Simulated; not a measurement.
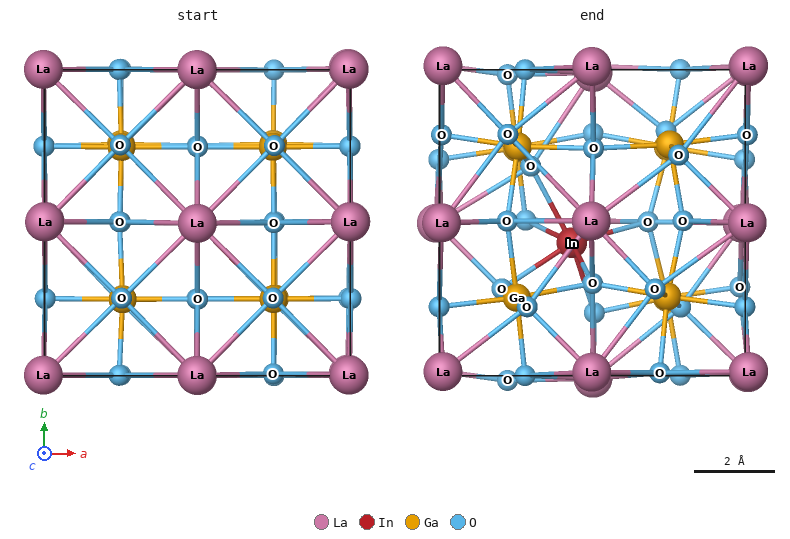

The structure of a defect cell of composition La₇InGa₇O₂₄ (cell charge +1) before (left) and after (right) a relaxation, at one scale.

A ball-and-stick model of the cell of the calculation (origin shifted), seen along the c axis.

The calculation used DFT, PBEsol, PAW, plane waves.

The input:
```yaml
crystal:
  lattice:
    - [7.729308, 0.000000, 0.000000]
    - [0.000000, 7.729308, 0.000000]
    - [0.000000, 0.000000, 7.729308]
  atoms:
    - { symbol: La, position: [0.996906, 0.000231, 0.998495] }
    - { symbol: La, position: [0.993148, 0.003599, 0.496336] }
    - { symbol: La, position: [0.000548, 0.501242, 0.997929] }
    - { symbol: La, position: [0.002400, 0.503250, 0.500165] }
    - { symbol: La, position: [0.498659, 0.999774, 0.994191] }
    - { symbol: La, position: [0.501086, 0.998544, 0.499029] }
    - { symbol: La, position: [0.500280, 0.496575, 0.996249] }
    - { symbol: In, position: [0.500559, 0.498677, 0.498964], spin: 0.286 }
    - { symbol: Ga, position: [0.256025, 0.248418, 0.752179] }
    - { symbol: Ga, position: [0.250730, 0.754925, 0.247569] }
    - { symbol: Ga, position: [0.252432, 0.746512, 0.747636] }
    - { symbol: Ga, position: [0.753561, 0.250927, 0.251281] }
    - { symbol: Ga, position: [0.749417, 0.249135, 0.751286] }
    - { symbol: Ga, position: [0.748964, 0.756118, 0.246695] }
    - { symbol: Ga, position: [0.747269, 0.746813, 0.749547] }
    - { symbol: O, position: [0.252658, 0.251904, 0.998134], spin: 0.286 }
    - { symbol: O, position: [0.245849, 0.245241, 0.498260], spin: 0.286 }
    - { symbol: O, position: [0.248738, 0.753128, 0.003024] }
    - { symbol: O, position: [0.246918, 0.748052, 0.498843] }
    - { symbol: O, position: [0.748287, 0.252455, 0.998649] }
    - { symbol: O, position: [0.743898, 0.247836, 0.500293] }
    - { symbol: O, position: [0.752477, 0.750960, 0.003090] }
    - { symbol: O, position: [0.753307, 0.752875, 0.500965] }
    - { symbol: O, position: [0.995324, 0.252040, 0.250180], spin: 0.286 }
    - { symbol: O, position: [0.002767, 0.250692, 0.749145] }
    - { symbol: O, position: [0.000307, 0.749420, 0.250870] }
    - { symbol: O, position: [0.998546, 0.748442, 0.751081] }
    - { symbol: O, position: [0.498541, 0.249812, 0.249503], spin: 0.286 }
    - { symbol: O, position: [0.501390, 0.248944, 0.746436] }
    - { symbol: O, position: [0.500183, 0.750126, 0.246743] }
    - { symbol: O, position: [0.501210, 0.746871, 0.753302] }
    - { symbol: O, position: [0.249903, 0.000660, 0.247823], spin: 0.286 }
    - { symbol: O, position: [0.244595, 0.999700, 0.748640] }
    - { symbol: O, position: [0.248871, 0.500682, 0.251825], spin: 0.286 }
    - { symbol: O, position: [0.245891, 0.501833, 0.748786] }
    - { symbol: O, position: [0.750949, 0.998515, 0.249362] }
    - { symbol: O, position: [0.748876, 0.004664, 0.751029] }
    - { symbol: O, position: [0.753293, 0.502838, 0.245865] }
    - { symbol: O, position: [0.750489, 0.499004, 0.745681] }
  symmetry: { detect: false }
kpoints:
  mp_grid: { grid: [1, 1, 1], shift: [0.25, 0.25, 0.25] }
hamiltonian:
  xc: pbesol
total_charge: 1
magnetization:
  spin_polarized: true
  initial_magnetization: 2
  spin_locking: { lock_magnetization: hard }
scf:
  occupations: { method: fermi_dirac, width: 0.01 }
relax:
  f_tol: 0.03
  max_steps: 80
  escape_saddle: false
  adjacent_minimum: "off"
output:
  forces: true
  eigenvalues: true
  populations: true
  charged_corrections: { epsilon: 27 }
```

Command:
```bash
dft run in.yaml --threads 8 --pin off --max-ram 118750MiB --runs-dir r --events-out ev --progress --plain --backend cuda --devices 0, --max-vram 170GiB
```

### Describe what moved and what it gained.

The energy falls by 4.320 eV per cell of the calculation in 12 geometry steps. Largest force component: 1.2 eV/Å at the start, 0.021 eV/Å at the end. The atom that moves furthest is In8 (0.89 Å along [−1 −1 −1]). Largest moves by element: In 0.89 Å, O 0.69 Å, La 0.17 Å, Ga 0.11 Å. The cell doesn't change. Among the contacts that change: La3–O38 2.706 → 3.370 Å, La5–O29 2.716 → 3.365 Å, In8–O17 2.777 → 2.193 Å, La2–O19 2.784 → 3.362 Å. New bonds form, among them: In8–O17 (2.78 → 2.19 Å), In8–O19 (2.75 → 2.26 Å), In8–O28 (2.72 → 2.20 Å), In8–O29 (2.72 → 2.25 Å). Among the angles between lasting bonds that change: Ga9–O29–Ga13 177.5° → 145.4°, La6–O29–La7 179.4° → 154.7°, La4–O38–La7 178.6° → 154.2°. The program noted that the starting moments weren't kept. The run may lie on a higher electronic state than the lowest, so the end point isn't shown to be the ground-state structure.

Limits of the set-up: the periodic images lie only 7.7 Å apart, so the values are limited by the cell's size; the cell is charged, on a uniform background, and energies carry no finite-size correction.

The PBEsol relaxation behind this (39 atoms in its input) needed 29 s on one NVIDIA GB200 GPU, with 8 threads of Arm Neoverse V2. The host was shared with other jobs. The program was a development build.
